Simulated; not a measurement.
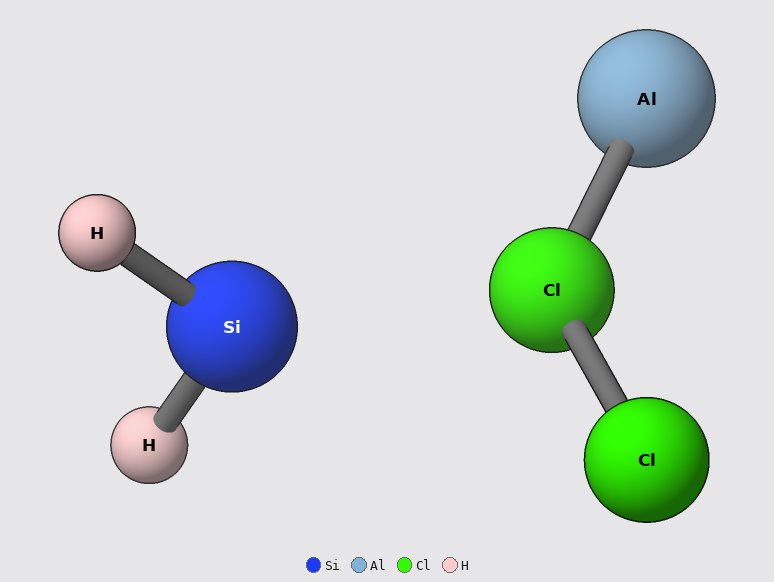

Starting geometry of the run.

Input:

```yaml
crystal:
  periodic: [false, false, false]
  atoms:
    - {symbol: Si, position_ang: [-0.587166, 1.049636, -0.153075]}
    - {symbol: Al, position_ang: [2.517314, -0.806032, 0.853278]}
    - {symbol: Cl, position_ang: [0.622139, -1.112790, 0.162008]}
    - {symbol: Cl, position_ang: [-0.555332, -2.700563, -0.342117]}
    - {symbol: H, position_ang: [-0.591771, 1.845920, -1.403955]}
    - {symbol: H, position_ang: [-1.404910, 1.724222, 0.883993]}
basis:
  gaussian: {orbitals: def2-SVP}
total_charge: 1
hamiltonian: {xc: pbe, dispersion: d4}
relax: {f_tol: 0.03, max_steps: 250}
```

Command:

```sh
dft run in.yaml --threads 2 --pin off --events-out ev --progress --plain --max-ram 4352MiB
```

Output (its end):

```
mean field -39515.22167392 eV, -1452.1576121374 hartree, gradient 8.0e-6 eV, S^2 0.000000; 1 other end points of the search recorded, 0 dependent functions left out
the calculation of the forces begins
reference -39515.22171567 eV, -1452.1576136717 hartree; 31, 31 occupied and 51, 51 virtual orbitals, 895 factors
Total energy: -39515.37367881 eV, -1452.1631982141 hartree
Atom 0 at    -1.057211     1.846687    -0.274761 Å, force    -0.004204     0.008058     0.000552 eV/Å
Atom 1 at     1.331684    -2.443634     0.309694 Å, force    -0.007502     0.015191     0.002674 eV/Å
Atom 2 at    -0.825645    -0.166106    -0.301438 Å, force    -0.010424    -0.014949    -0.011089 eV/Å
Atom 3 at     2.280381    -4.296863     0.606356 Å, force     0.013776    -0.018226     0.003209 eV/Å
Atom 4 at    -0.426944     2.595643    -1.400285 Å, force     0.001724     0.004972     0.001772 eV/Å
Atom 5 at    -1.301991     2.464666     1.060566 Å, force     0.006629     0.004955     0.002882 eV/Å
Dipole moment:    -0.647531     1.675682    -0.155924 e Å
```

The run behind this (6 atoms in its input) took 51 s of wall time on 2 threads of Arm Neoverse V1. The host was shared with other jobs. The program was a development build.
